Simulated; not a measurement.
# puckered PbS monolayer: electron bands

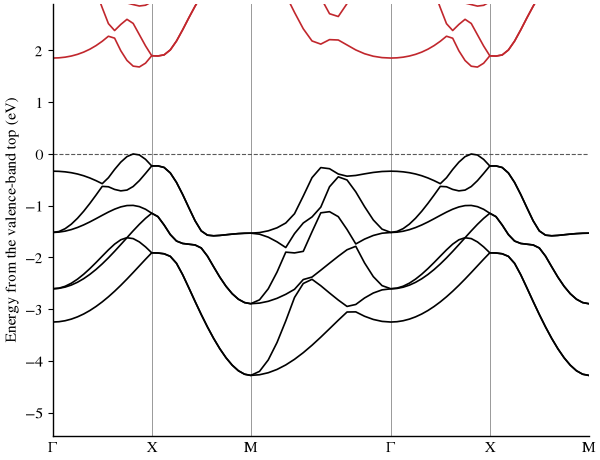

Puckered PbS monolayer; a = 4.205 Å in the plane. The bands below were calculated with the PBE functional (a plane-wave cutoff of 420 eV and 10 × 10 × 1 k-points). Zero is the top of the valence band.

Along this path the valence-band top lies between X and Γ (about 19 % of the way from X) and the conduction-band bottom between X and Γ (about 13 % of the way from X). That makes an indirect gap of 1.68 eV. Vertical transitions start at 1.70 eV, between X and Γ (about 19 % of the way from X). The uppermost set of filled bands, six in number, spans 4.3 eV on these lines. PBE as a rule gives too small a gap, so the measured one is probably larger. Spin–orbit coupling is left out.

Run time: 11 s on 2 threads of AMD EPYC 9R45 (Zen 5), shared host (SCF, bands and DOS, PBE-D3(BJ), PbS, 4 atoms, k-mesh 10×10×1, cutoff 420 eV).
